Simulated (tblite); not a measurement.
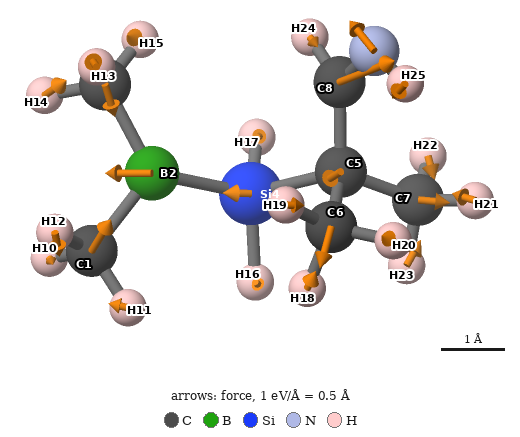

Starting geometry of C$_{6}$H$_{16}$BNSi with the computed forces as orange arrows. The picture is a ball-and-stick view, seen face on.

Computed with GFN2-xTB geometry optimisation, gas phase (tblite 0.8.0). 

What follows when this structure is relaxed?

It isn't relaxed: the largest force vector, on a C atom, is 3.14 eV/Å. The final displacements have little in common with the starting forces (cosine between the two patterns 0.26). An H atom moves most after the best rigid fit: 1.95 Å. By element the largest moves are H 1.95 Å, N 1.09 Å, C 0.29 Å, B 0.18 Å, Si 0.10 Å. Among the contacts that change: C–Si 1.890 → 1.956 Å, B–C 1.614 → 1.572 Å, C–H 1.127 → 1.089 Å, C–C 1.496 → 1.527 Å. Bond angles that change, for instance: C–N–H 125.7° → 114.7°, H–Si–H 115.2° → 104.2°, B–C–H 104.3° → 115.0°. Among other motions, groups turn about C–C by about 60°, C–C by about 25°. The energy falls by 28.0 kcal/mol in 217 geometry steps. Cost: 4.1 s on 1 thread of Arm Neoverse N1 (shared host).
